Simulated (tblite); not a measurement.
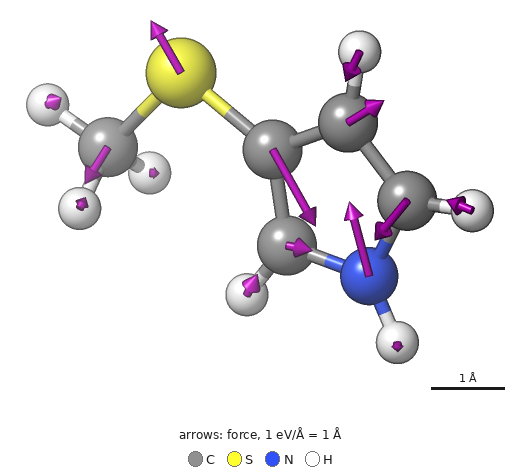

Starting geometry of C5H7NS with the computed forces as purple arrows. The picture is a ball-and-stick view, seen at a tilt.

Level of theory: GFN2-xTB geometry optimisation, gas phase in tblite 0.8.0. 

What follows when this structure is relaxed?

It isn't relaxed: the largest force vector, on a C atom, is 1.25 eV/Å. The final displacements follow the starting forces only in part (cosine between the two patterns 0.39). The atom that moves furthest after the best rigid fit is an H atom (0.060 Å). Largest moves by element: H 0.060 Å, C 0.039 Å, S 0.030 Å, N 0.028 Å. Some distances before and after: C–S 1.730 → 1.758 Å, C–H 1.087 → 1.070 Å, C–N 1.379 → 1.363 Å, C–S 1.804 → 1.816 Å. Among the angles between lasting bonds that change: S–C–H 109.4° → 106.3°, C–C–H 124.9° → 127.3°, C–S–C 103.5° → 101.1°. After 32 geometry steps the energy has fallen by 1.44 kcal/mol. The run took 0.16 s on 1 thread of Arm Neoverse V1 (shared host).
